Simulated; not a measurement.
**What Y3GaC (Pm-3m) distorts into**

Which phase does Y3GaC (Pm-3m) fall into along its unstable mode, and how much energy does it gain?

Program: an electronic-structure code. Level of theory: DFT PBEsol, scalar-relativistic, plane waves, PAW; PAW set soft_1. Results are calculated unless marked as measured.

## (1) Starting point

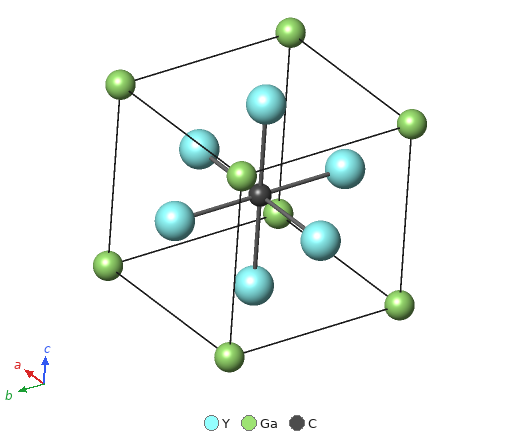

Start, viewed from a free direction; yttrium light teal, gallium green, carbon dark grey. Some periodic images of atoms are drawn too.

## (2) Phonons on a q mesh

The cell comes from relaxations at this level that are not shown. Stability and thermal properties need the whole zone. Linear response on a 2×2×2 q mesh gives force constants as far as a supercell of that size would.

Contents of input.yaml:

```yaml
crystal:
  lattice:
    - [4.8062686968, 0.0, 0.0]
    - [0.0, 4.8062686968, 0.0]
    - [0.0, 0.0, 4.8062686968]
  atoms:
    - { symbol: "Y", position: [0.5, 0.0, 0.5] }
    - { symbol: "Y", position: [0.5, 0.5, 0.0] }
    - { symbol: "Y", position: [0.0, 0.5, 0.5] }
    - { symbol: Ga, position: [0.0, 0.0, 0.0] }
    - { symbol: C, position: [0.5, 0.5, 0.5] }
kpoints:
  mp_grid: { grid: [8, 8, 8] }
hamiltonian:
  xc: pbesol
  pseudopotentials: { kind: paw, paw: { folder: soft_1 }, xc_functional: pbe }
scf:
  occupations: { method: methfessel_paxton, width: 0.2 }
output:
  eigenvalues: true
phonons:
  method: dfpt
  qmesh: [2, 2, 2]
  temperatures: { t_max: 1000, t_step: 50 }
  qpath:
    path:
      - [[0.0, 0.0, 0.0], [0.0, 0.5, 0.0], [0.5, 0.5, 0.0], [0.0, 0.0, 0.0], [0.5, 0.5, 0.5], [0.0, 0.5, 0.0]]
      - [[0.5, 0.5, 0.5], [0.5, 0.5, 0.0]]
    npoints: 10
```

On the command line:

```
$ dft run input.yaml --threads 4 --pin off --max-ram 10240MiB --backend cpu --events-out ev --progress --plain --runs-dir out
```

Numbers of over 12 decimals in the logs are rounded to 6 here.

Log:

```text
Engine: dft, x86_64-unknown-linux-gnu
Pseudopotentials: kind: paw
Pseudopotential: Y, paw, valence charge 11, recommended cutoff 420 eV (normal), soft_1/Y.paw
Pseudopotential: Ga, paw, valence charge 13, recommended cutoff 420 eV (normal), soft_1/Ga.paw
Pseudopotential: C, paw, valence charge 4, recommended cutoff 420 eV (normal), soft_1/C.paw
Functional definition: PBEsol
  exchange = pbesol_x
  correlation = pbesol_c
Crystal: 5 atoms, lattice volume = 111.026 Å³
Basis set: ecut = 420 eV, 2109 PW (Γ), exchange–correlation on 72×72×72 points (8 copies of the dense FFT grid, shifted against one another)
Bands: 30, of which v1, the nominal top of the filled ones, is band 25 counted from 1 (24 counted from 0)
Symmetry: 48 space group operations
k-points: 35 of 512
Non-local potential: Y, projectors of the file, l = 0: 3, l = 1: 2, l = 2: 2, l = 3: 1
Non-local potential: Ga, projectors of the file, l = 0: 2, l = 1: 2, l = 2: 3, l = 3: 1
Non-local potential: C, projectors of the file, l = 0: 2, l = 1: 2, l = 2: 1
PAW form: soft (Blöchl's): semilocal exchange-correlation on the pseudo side does not see the compensation charge
PAW frozen core: Y, regenerated for the run's functional, and the local potential with it (the file was generated under x = pbe(κ = 0.804, μ = 0.219515), c = pbe(β = 0.066725))
PAW frozen core: Ga, regenerated for the run's functional, and the local potential with it (the file was generated under x = pbe(κ = 0.804, μ = 0.219515), c = pbe(β = 0.066725))
PAW frozen core: C, regenerated for the run's functional, and the local potential with it (the file was generated under x = pbe(κ = 0.804, μ = 0.219515), c = pbe(β = 0.066725))
PAW one-centre angular grid: Y, 590 points (default); XC on 64 Gauss nodes
PAW one-centre angular grid: Ga, 590 points (default); XC on 64 Gauss nodes
PAW one-centre angular grid: C, 110 points (default); XC on 64 Gauss nodes
Initial density: superposition of atomic densities (chi_scale 0.1, normalization cell, long waves kept (reshape's long-wave potential 0.00 eV rms))
Initial wavefunctions: pseudopotential atomic-orbital guess
Functional: x = pbesol(κ = 0.804, μ = 0.123457), c = pbesol(β = 0.046)
SCF iter   1: F=—  HF=-15379.956379 eV  |F-HF|=—  |Δ(HF+E_count)|=         —  Δρ=5.97e-2  dr2=9.72e0  ethr=3.10e-3  ⟨swp⟩=4.9  Hψ=4018  notcnv=0
preconditioner: auto → Kerker (q_TF=auto, 2.389 Å⁻¹)  [metal: Δε(μ)=0.025 eV  Ē_g=14.243 eV  σ=0.200 eV  W_gap=0.11  n_scr=26 (ndim 8)  ℏωp=23.4 eV  f_vac=0.000  D(μ)=4.77/eV (n_scr^D=32)]
SCF iter   2: F=—  HF=-15378.073553 eV  |F-HF|=—  |Δ(HF+E_count)|=    1.88e0  S|Δr|=    0.00e0  Δρ=2.31e-2  dr2=1.25e0  ethr=3.10e-3  ⟨swp⟩=2.5  Hψ=1979  notcnv=0  defer=11
SCF iter   3: F=—  HF=-15377.833390 eV  |F-HF|=—  |Δ(HF+E_count)|=   2.40e-1  S|Δr|=    0.00e0  Δρ=1.31e-2  dr2=3.07e-1  ethr=2.51e-3  ⟨swp⟩=2.0  Hψ=1519  notcnv=0  defer=13
SCF iter   4: F=—  HF=-15377.775940 eV  |F-HF|=—  |Δ(HF+E_count)|=   5.74e-2  S|Δr|=    0.00e0  Δρ=6.00e-3  dr2=4.29e-2  ethr=6.13e-4  ⟨swp⟩=2.0  Hψ=1642  notcnv=0  defer=13
SCF iter   5: F=—  HF=-15377.763876 eV  |F-HF|=—  |Δ(HF+E_count)|=   1.21e-2  S|Δr|=    0.00e0  Δρ=1.77e-3  dr2=3.52e-3  ethr=8.58e-5  ⟨swp⟩=2.6  Hψ=2027  notcnv=0  defer=13
SCF iter   6: F=—  HF=-15377.763007 eV  |F-HF|=—  |Δ(HF+E_count)|=   8.69e-4  S|Δr|=    0.00e0  Δρ=3.74e-4  dr2=1.03e-4  ethr=7.03e-6  ⟨swp⟩=2.3  Hψ=1467  notcnv=0  defer=13
SCF iter   7: F=—  HF=-15377.763075 eV  |F-HF|=—  |Δ(HF+E_count)|=   6.76e-5  S|Δr|=    0.00e0  Δρ=1.20e-4  dr2=2.77e-5  ethr=2.05e-7  ⟨swp⟩=2.1  Hψ=1512  notcnv=0  defer=13
SCF iter   8: F=—  HF=-15377.763064 eV  |F-HF|=—  |Δ(HF+E_count)|=   1.05e-5  S|Δr|=    0.00e0  Δρ=3.24e-5  dr2=2.13e-6  ethr=5.54e-8  ⟨swp⟩=2.0  Hψ=1477  notcnv=0  defer=13
SCF iter   9: F=—  HF=-15377.763065 eV  |F-HF|=—  |Δ(HF+E_count)|=   1.07e-6  S|Δr|=    0.00e0  Δρ=1.20e-5  dr2=2.36e-7  ethr=4.25e-9  ⟨swp⟩=2.0  Hψ=1477  notcnv=0  defer=13
SCF iter  10: F=—  HF=-15377.763065 eV  |F-HF|=—  |Δ(HF+E_count)|=   5.23e-8  S|Δr|=    0.00e0  Δρ=4.37e-6  dr2=1.78e-8  ethr=4.73e-10  ⟨swp⟩=2.0  Hψ=1317  notcnv=0  defer=13
SCF iter  11: F=—  HF=-15377.763065 eV  |F-HF|=—  |Δ(HF+E_count)|=  6.55e-10  S|Δr|=    0.00e0  Δρ=6.00e-7  dr2=1.92e-10  ethr=3.56e-11  ⟨swp⟩=2.0  Hψ=1296  notcnv=0  defer=13
SCF iter  12: F=—  HF=-15377.763065 eV  |F-HF|=—  |Δ(HF+E_count)|=  8.37e-11  S|Δr|=    0.00e0  Δρ=1.00e-7  dr2=1.14e-11  ethr=1.00e-12  ⟨swp⟩=2.0  Hψ=1312  notcnv=0  defer=13
SCF iter  13: F=-15377.763065 eV  HF=-15377.763065 eV  |F-HF|=9.09e-12  |Δ(HF+E_count)|=  5.46e-12  S|Δr|=    0.00e0  Δρ=5.44e-8  dr2=1.94e-12  ethr=1.00e-12  ⟨swp⟩=7.8  Hψ=4653  notcnv=0
SCF 1 converged in 13 iterations: F = -15377.763065 eV  dr2 = 1.94e-12
  greatest PAW one-centre occupation: 0.994 electrons in one spin orbital (limit 2), on the Ga atom at site 3 (counted from 0), in its partial waves of l = 2
Initial density: read from a saved state, or passed on in memory by an earlier SCF of this step, an earlier step, the calling program or the single point that the run made first
iter 1 solved again at ethr=5.69e-8 eV; its pass at ethr=3.10e-3 eV (dr2=2.85e-5 eV) is discarded
SCF iter   1: F=—  HF=-15377.763066 eV  |F-HF|=—  |Δ(HF+E_count)|=         —  Δρ=3.14e-7  dr2=4.67e-11  ethr=5.69e-8  ⟨swp⟩=3.5  Hψ=7192  notcnv=0
eigensolver tolerance schedule: the retry pair's looser diagonalisation over-reported the residual by 609455.84 of it (diagonalisation noise at an unbounded share of the residual, at the tolerance the schedule requests for it); recorded, not acted on — ethr = c·dr2/N_el stays at c = 1.0e-1
preconditioner: auto → Kerker (q_TF=auto, 2.389 Å⁻¹)  [metal: Δε(μ)=0.039 eV  Ē_g=14.883 eV  σ=0.200 eV  W_gap=0.16  n_scr=26 (ndim 8)  ℏωp=23.4 eV  f_vac=0.000  D(μ)=0.93/eV (n_scr^D=0)]
SCF iter   2: F=—  HF=-15377.763065 eV  |F-HF|=—  |Δ(HF+E_count)|=   1.26e-6  S|Δr|=    0.00e0  Δρ=2.01e-7  dr2=2.42e-11  ethr=1.00e-12  ⟨swp⟩=3.2  Hψ=2702  notcnv=0
SCF iter   3: F=-15377.763065 eV  HF=-15377.763065 eV  |F-HF|=5.46e-12  |Δ(HF+E_count)|=  1.27e-11  S|Δr|=    0.00e0  Δρ=1.18e-7  dr2=6.66e-12  ethr=1.00e-12  ⟨swp⟩=2.2  Hψ=2532  notcnv=0
SCF 2 converged in 3 iterations: F = -15377.763065 eV  dr2 = 6.66e-12
phonons: the bands overlap, so this run is a metal and interpolates without the dipole-dipole term. If the crystal is really an insulator or semiconductor, its LO-TO splitting is missing
NSCF: frozen V_eff on 35 k-points
NSCF: frozen V_eff on 125 k-points
DFPT response loops at q = (0, 0, 0) (fractional): preconditioner auto → Kerker (q_TF=auto, 2.389 Å⁻¹) (partly filled bands, converged f_vac=0.000); β = 1.00, the filter's whole step (`scf.mixing.beta` (0.50) is not read by the response loops under this deck's `scf.mixing.preconditioner`; to damp them name `kerker` or `kerker_dos`, under which they read `scf.mixing.beta`, and type it under 1.00, their step now; both keys bind the ground state too); Broyden in place of MSR1
NSCF: frozen V_eff on 250 k-points
DFPT response loops at q = (0, 0, -0.5) (fractional): mixed as the last ones told, above
NSCF: frozen V_eff on 250 k-points
DFPT response loops at q = (0, -0.5, -0.5) (fractional): mixed as the last ones told, above
NSCF: frozen V_eff on 250 k-points
DFPT response loops at q = (-0.5, -0.5, -0.5) (fractional): mixed as the last ones told, above
SCF converged after 13 iterations
Stability not checked: this state was not tested for a lower state beside it, because cold or Methfessel-Paxton smearing, or corrected tetrahedra, fill the levels in a way that the test cannot read (fill_not_monotonic; see scf.lower_state_search)
Free energy (F): -15377.763065 eV
Harris-Foulkes:  -15377.763065 eV  (|F-HF|=9.09e-12)
Internal energy: -15377.781130 eV  (E = F + TS)
E sigma→0 (E₀):  -15377.767581 eV
Entropy (-TS):   0.018065 eV (3.613 meV/atom)
Fermi energy:    9.993224 eV
--- Per-component energies (eV) ---
  E_band       = -322.022703
  E_kinetic    = 1148.868942
  E_local      = -3150.009475  (includes V_loc(G=0)·N_el)
  E_nonlocal   = 13.681650
  E_hartree    = 1463.365810
  E_xc         = -643.485097
  E_vxc        = -731.517157  (∫ρ·V_xc dr)
  E_paw        = -10337.267560  (= ΣΔE_a)
  E_vpaw       = -529.778224  (= ΣTr[D̂ρ^β])
  E_aug_tail   = -0.000127  (compensation charges beyond the density's cutoff)
  E_ewald      = -3874.265674
  E_core_change = 1.330400  (= ΣΔE_core)
  E_smearing   = 0.018065  (= −TS)
  E_closure    = -0.000000  (closes the sum)
  Σ components = -15377.763065   (vs F -15377.763065, Δ=0.00e0)
--- Band table (eV; the first three rows and the last of 35) ---
  k-point 0: bands = [... 21 lower, 9.8528, 9.8528, 9.8528, 9.9928, 9.9928, 9.9928, 12.0045, 12.0045, ... 1 higher]
  k-point 1: bands = [... 21 lower, 9.6772, 9.7894, 9.8602, 10.0318, 10.0318, 10.0438, 11.4892, 12.1419, ... 1 higher]
  k-point 2: bands = [... 21 lower, 9.4558, 9.4558, 9.9369, 9.9369, 10.1810, 10.1899, 11.4291, 12.5521, ... 1 higher]
  k-point 34: bands = [... 21 lower, 6.5821, 9.8807, 9.8807, 9.8807, 11.6487, 11.6487, 11.6487, 12.2596, ... 1 higher]
--- Phonons (Γ-DFPT): 4 representative perturbations + reference (Σ response iterations 12) ---
  ASR residual: 9.784e-5 → 0.000e0 eV/Å²; symmetrization residual: 2.145e-6 eV/Å²
  ASR residual per site (eV/Å²): 2.89e-5 2.89e-5 2.89e-5 9.78e-5 2.33e-5
  Γ frequencies (cm⁻¹): 0.00 0.00 0.00 85.53 85.53 85.53 89.70 89.70 89.70 201.41 201.41 201.41 290.11 290.11 290.11
--- Phonons (arbitrary-q DFPT): 4 irreducible q on the 2×2×2 mesh ---
  q = [0.0000, 0.0000, 0.0000] (star 1, of the zone-centre solve; hermiticity 3.98e-7, symmetrization 6.65e-12): 0.00 0.00 0.00 85.53 85.53 85.53 89.70 89.70 89.70 201.41 201.41 201.41 290.11 290.11 290.11
  q = [0.0000, 0.0000, -0.5000] (star 3, 9 solved perturbations in 975 linear systems a pass and spin channel, the states on 125 of 512 k-point pairs; hermiticity 2.99e-7, symmetrization 8.45e-13): 75.42 75.42 87.86 87.86 92.73 104.54 110.55 110.55 131.24 184.52 184.52 223.15 381.95 381.95 527.69
  q = [0.0000, -0.5000, -0.5000] (star 3, 9 solved perturbations in 975 linear systems a pass and spin channel, the states on 125 of 512 k-point pairs; hermiticity 2.76e-7, symmetrization 1.63e-13): -37.44 94.05 101.96 101.96 104.74 104.74 108.99 108.99 165.48 174.15 189.24 256.85 396.52 505.10 505.10
  q = [-0.5000, -0.5000, -0.5000] (star 1, 4 solved perturbations in 350 linear systems a pass and spin channel, the states on 125 of 512 k-point pairs; hermiticity 1.09e-8, symmetrization 5.68e-12): -44.18 -44.18 -44.18 95.82 95.82 95.82 157.88 157.88 157.88 191.57 191.57 281.52 515.69 515.69 515.69
  sum rule: each row above includes the acoustic sum rule's correction from the zone centre's row sums; it moved no ω² by more than (0.73 cm⁻¹)²
  mesh force constants: q→R imaginary residual 2.28e-18; ASR residual 9.784e-5 → 0.000e0 eV/Å²; symmetrization residual 5.329e-15 eV/Å²
  interpolated dispersion: 62 rows × 15 modes
  density of states and harmonic sums: on the 14×14×14 q-mesh, interpolated from the force constants of a 2×2×2 supercell (no non-analytic term)
  largest difference from the sums on the solved wave vectors: F 2.12e-1 eV, S 2.82e-4 and C_V 6.97e-5 eV/K
  zero-point energy: 0.172635 eV/cell   skipped modes (ω ≤ 0): 53, of them read as no rigid motion or as one in doubt: 50 (3.156e-1 modes/cell left out, lowest -44.18 cm⁻¹)   left out of the sums: 2.11e-2 of the cell's modes: C_V's classical limit lies that fraction below 3 k_B per atom; for a crystal, a wire or a layer, F and S can be off by more, and a phonons.interpolated_qmesh denser along its periods is the remedy for the sampling
```

The job ended after 4.2 min (4 threads of Intel Xeon Platinum 8488C (Sapphire Rapids), shared host; peak memory 1.4 GiB; 15 min of CPU time).

In the SCF lines HF is the Harris–Foulkes energy and dr2 the Hartree energy of the density residual, in eV; the loop may stop once dr2 is under the threshold and the program's other checks hold. Hψ counts applications of the Hamiltonian.

This step gave:

| Property | Result |
| --- | --- |
| volume per atom | 22.21 Å³ |
| gap on the k-mesh | 0 eV |
| sum-rule residual before enforcement | 9.78e-5 eV/Å² |
| lowest frequency on the path | -44.18 cm⁻¹ |
| point group | m-3m |
| highest frequency on the path or at a solved wavevector | 527.7 cm⁻¹ |
| highest optical mode at the zone centre (no LO-TO term) | 290.1 cm⁻¹ |
| lowest optical zone-centre mode | 85.53 cm⁻¹ |
| lowest mode on the q mesh (acoustic modes at Γ apart) | -44.18 cm⁻¹ |

Frequencies (cm⁻¹) solved at each irreducible wavevector; negative means imaginary. Frequencies by wavevector, by row:

| q in reciprocal lattice units | star | mode 1 | mode 2 | mode 3 | mode 4 | mode 13 | mode 14 | mode 15 |
| --- | --- | --- | --- | --- | --- | --- | --- | --- |
| 0 0 0 | 1 | 0 | 0 | 0 | 85.5 | 290.1 | 290.1 | 290.1 |
| 0 0 -0.5 | 3 | 75.4 | 75.4 | 87.9 | 87.9 | 381.9 | 381.9 | 527.7 |
| 0 -0.5 -0.5 | 3 | -37.4 | 94 | 102 | 102 | 396.5 | 505.1 | 505.1 |
| -0.5 -0.5 -0.5 | 1 | -44.2 | -44.2 | -44.2 | 95.8 | 515.7 | 515.7 | 515.7 |

Interpolated from a 2×2×2 q mesh. Phonon branches along the path, in cm⁻¹:

| point | branch 1 | branch 2 | branch 3 | branch 4 | branch 12 | branch 13 | branch 14 | branch 15 |
| --- | --- | --- | --- | --- | --- | --- | --- | --- |
| Γ | 0 | 0 | 0 | 86 | 201 | 290 | 290 | 290 |
| X | 75 | 75 | 88 | 88 | 223 | 382 | 382 | 528 |
| M | -37 | 94 | 102 | 102 | 257 | 396 | 505 | 505 |
| Γ | 0 | 0 | 0 | 86 | 201 | 290 | 290 | 290 |
| R | -44 | -44 | -44 | 96 | 282 | 516 | 516 | 516 |
| X | 75 | 75 | 88 | 88 | 223 | 382 | 382 | 528 |
| jump to R | -44 | -44 | -44 | 96 | 282 | 516 | 516 | 516 |
| M | -37 | 94 | 102 | 102 | 257 | 396 | 505 | 505 |

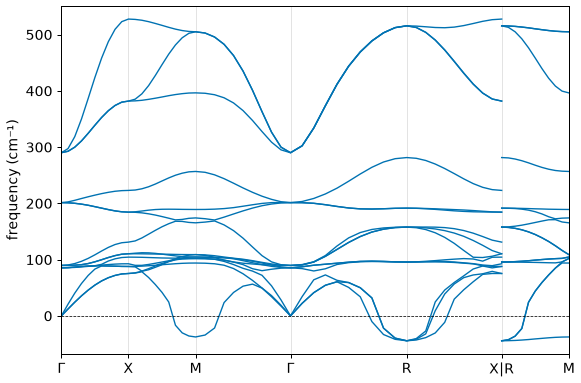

Phonon branches along the path.

Symmetry leaves 4 wavevectors to solve. The lowest mode among them, the acoustic zeros apart, lies at q = (-0.5, -0.5, -0.5) and is imaginary, 44.2i cm⁻¹, so the energy falls along it.

## (3) The mode frozen in, largest atomic shift 0 Å

The mode followed lies at q = (0, -0.5, -0.5) with frequency 37.4i cm⁻¹, one of the unstable modes though not the softest. At small amplitude the distorted cell has space group no. 127 by a symmetry search on the positions. The undistorted cell that holds it gives the zero of energy on the same k mesh.

System of this step: Y3GaC. The structure is cubic, space group Pm-3m (No. 221). Conventional cell: a = 4.806 Å, b = 4.806 Å, c = 4.806 Å, α = 90.00°, β = 90.00°, γ = 90.00°. Y has 2 C at 2.40 Å and 4 Ga at 3.40 Å and 8 Y at 3.40 Å nearest. Nearest to Ga lie 12 Y at 3.40 Å. Nearest to C lie 6 Y at 2.40 Å. Farther neighbours are not listed.

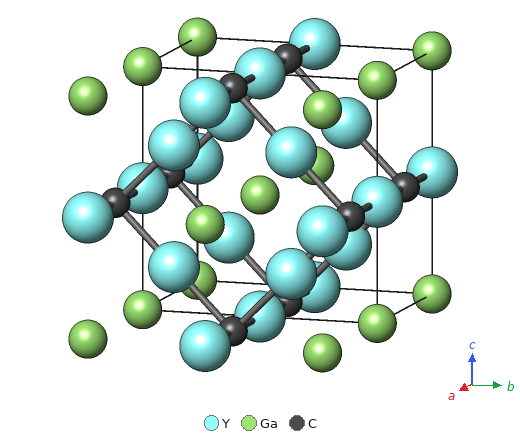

The cell of this step (yttrium light teal, gallium green, carbon dark grey). 2×1×1 cells are drawn. Some periodic images of atoms are drawn too.

Contents of input.yaml:

```yaml
crystal:
  lattice:
    - [-4.8062686968, 0.0, 0.0]
    - [0.0, -4.8062686968, -4.8062686968]
    - [0.0, -4.8062686968, 4.8062686968]
  atoms:
    - { symbol: "Y", position: [0.5, 0.75, 0.25] }
    - { symbol: "Y", position: [0.5, 0.25, 0.75] }
    - { symbol: "Y", position: [0.5, 0.25, 0.25] }
    - { symbol: "Y", position: [0.5, 0.75, 0.75] }
    - { symbol: "Y", position: [1.0, 0.0, 0.5] }
    - { symbol: "Y", position: [1.0, 0.5, 0.0] }
    - { symbol: Ga, position: [0.0, 0.5, 0.5] }
    - { symbol: Ga, position: [0.0, 1.0, 1.0] }
    - { symbol: C, position: [0.5, 0.0, 0.5] }
    - { symbol: C, position: [0.5, 0.5, 0.0] }
kpoints:
  mp_grid: { grid: [8, 6, 6] }
hamiltonian:
  xc: pbesol
  pseudopotentials: { kind: paw, paw: { folder: soft_1 }, xc_functional: pbe }
scf:
  occupations: { method: methfessel_paxton, width: 0.2 }
output:
  forces: true
  stress: true
  eigenvalues: true
```

Log:

```text
[...]
Crystal: 10 atoms, lattice volume = 222.052 Å³
Basis set: ecut = 420 eV, 4301 PW (Γ), exchange–correlation on 72×96×96 points (8 copies of the dense FFT grid, shifted against one another)
Bands: 60, of which v1, the nominal top of the filled ones, is band 50 counted from 1 (49 counted from 0)
Symmetry: 32 space group operations
[...]
k-points: 50 of 288
[...]
k-point 0: bands = [... 46 lower, 9.8499, 9.8503, 9.8503, 9.9916, 9.9916, 9.9920, 11.9026, 11.9026, ... 6 higher]
  k-point 1: bands = [... 46 lower, 9.6666, 9.7474, 9.9191, 10.0147, 10.0757, 10.0814, 11.6270, 11.6922, ... 6 higher]
  k-point 2: bands = [... 46 lower, 9.3676, 9.6143, 9.7133, 9.9304, 10.3192, 10.3418, 11.2326, 11.2706, ... 6 higher]
  k-point 49: bands = [... 46 lower, 8.9635, 8.9635, 9.4719, 9.4719, 11.9031, 11.9031, 11.9033, 11.9033, ... 6 higher]
[key lines of the parts left out:]
SCF converged after 10 iterations
Free energy (F): -30755.526541 eV
Fermi energy:    9.978809 eV
P = ⅓ Tr σ = -0.0083 GPa (-0.083 kbar)
```

Elapsed: 9.1 s, on 4 threads; peak memory 0.95 GiB; 35 s of CPU time.

This step gave:

```yaml
pressure: -0.008340 GPa
energy_from_the_undistorted_cell: 0 meV/atom
```

The run ends at a pressure of -0.01 GPa.

## (4) The mode frozen in, largest atomic shift 0.32 Å

The atoms are moved along the unstable eigenvector, the largest shift by 0.32 Å, with the cell fixed.

input.yaml, the sections that differ from step 3:

```yaml
crystal:
  lattice:
    - [-4.8062686968, 0.0, 0.0]
    - [0.0, -4.8062686968, -4.8062686968]
    - [0.0, -4.8062686968, 4.8062686968]
  atoms:
    - { symbol: "Y", position: [0.5, 0.7832898575, 0.2167101425] }
    - { symbol: "Y", position: [0.5, 0.2167101425, 0.7832898575] }
    - { symbol: "Y", position: [0.5, 0.2832898575, 0.2832898575] }
    - { symbol: "Y", position: [0.5, 0.7167101425, 0.7167101425] }
    - { symbol: "Y", position: [1.0, 0.0, 0.5] }
    - { symbol: "Y", position: [1.0, 0.5, 0.0] }
    - { symbol: Ga, position: [0.0, 0.5, 0.5] }
    - { symbol: Ga, position: [0.0, 1.0, 1.0] }
    - { symbol: C, position: [0.5, 0.0, 0.5] }
    - { symbol: C, position: [0.5, 0.5, 0.0] }
# kpoints, hamiltonian, scf, output: as in step 3
```

Log:

```text
[...]
Crystal: 10 atoms, lattice volume = 222.052 Å³
Basis set: ecut = 420 eV, 4301 PW (Γ), exchange–correlation on 72×96×96 points (8 copies of the dense FFT grid, shifted against one another)
Bands: 60, of which v1, the nominal top of the filled ones, is band 50 counted from 1 (49 counted from 0)
Symmetry: 16 space group operations
[...]
k-points: 50 of 288
[...]
k-point 0: bands = [... 46 lower, 9.7849, 9.7849, 9.9070, 10.0386, 10.0386, 10.3164, 11.3834, 11.3834, ... 6 higher]
  k-point 1: bands = [... 46 lower, 9.7345, 9.8582, 9.9067, 10.0362, 10.1078, 10.1302, 11.2681, 11.4624, ... 6 higher]
  k-point 2: bands = [... 46 lower, 9.4494, 9.5694, 9.6741, 9.9203, 10.2756, 10.3913, 11.0113, 11.2664, ... 6 higher]
  k-point 49: bands = [... 46 lower, 9.0516, 9.0516, 9.5751, 9.5751, 11.1549, 11.1549, 11.9472, 11.9472, ... 6 higher]
[key lines of the parts left out:]
SCF converged after 10 iterations
Free energy (F): -30755.578423 eV
Fermi energy:    10.032849 eV
P = ⅓ Tr σ = -0.1492 GPa (-1.492 kbar)
```

Run time: 8.2 s. Hardware: 4 threads; peak memory 0.98 GiB.

This step gave:

```yaml
pressure: -0.1492 GPa
energy_from_the_undistorted_cell: -4.937 meV/atom
```

The energy, extrapolated to zero smearing, is -4.94 meV/atom against the undistorted cell.

The run ends at a pressure of -0.15 GPa, with forces up to 0.012 eV/Å.

(Part 1 of 3 ends here.)

[Logs are printed without paths, hosts, clocks, repeated set-up lines and the standing remarks that a program may print on its own settings, such as how far it seeks lower states.]

[Hosts, paths, dates, database ids (printed as entryN), source tags and the programs' standing remarks are cut or masked in the printed files.]
